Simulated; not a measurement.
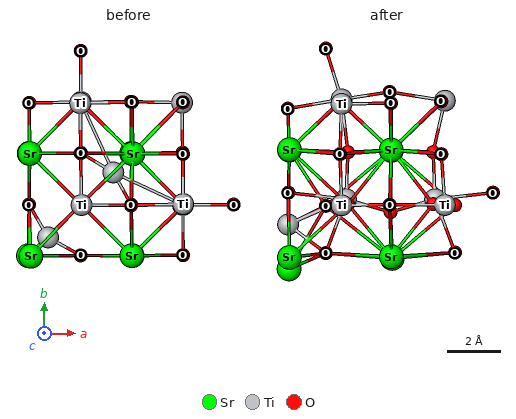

The structure of a defect cell of composition Sr$_{8}$Ti$_{9}$O$_{24}$ (cell charge +4) before (left) and after (right) a relaxation, at one scale.

Style: ball-and-stick. Shown: the atoms within 5.0 Å of the atom that moves most (axes of the cell of the calculation (origin shifted)), along the c axis.

The atoms of the start lie slightly off their symmetric places, so part of the fall in energy undoes that.

Method: DFT, PBEsol, PAW, plane waves. (plane-wave cutoff 420 eV; k-point mesh 1 × 1 × 1; mesh shifted by (0.25, 0.25, 0.25); no spin polarisation; atoms relaxed in a fixed cell; force threshold 0.03 eV/Å; at most 80 steps)

Question: What changed between the two?

Answer: A Ti atom moves most: 1.41 Å roughly along [−1 −1 0]. Largest moves by element: Ti 1.41 Å, Sr 0.72 Å, O 0.65 Å. The cell stays as it was. Some distances before and after: O–Ti 3.501 → 1.930 Å, O–Sr 2.738 → 4.104 Å, O–Ti 3.430 → 2.217 Å, O–Ti 3.391 → 2.205 Å. New bonds form, among them: O–Ti (2.59 → 1.80 Å), O–Ti (2.61 → 1.94 Å), O–Ti (2.73 → 1.93 Å), O–Ti (3.39 → 2.21 Å). Bonds break, among them: O–Sr (2.74 → 4.10 Å). Bond angles that change, for instance: Sr–O–Ti 127.2° → 179.5°, O–Ti–O 149.0° → 97.6°, Sr–O–Ti 128.2° → 78.3°. After 16 geometry steps the energy has fallen by 31.039 eV per cell of the calculation. The largest force component goes from 24 to 0.021 eV/Å. Cost: 56 s on 7 threads of Arm Neoverse-V2, peak memory 1.1 GiB.

Limits of the set-up: the periodic images lie only 7.8 Å apart, so the values are limited by the cell's size; the cell is charged, on a uniform background, and energies carry no finite-size correction.
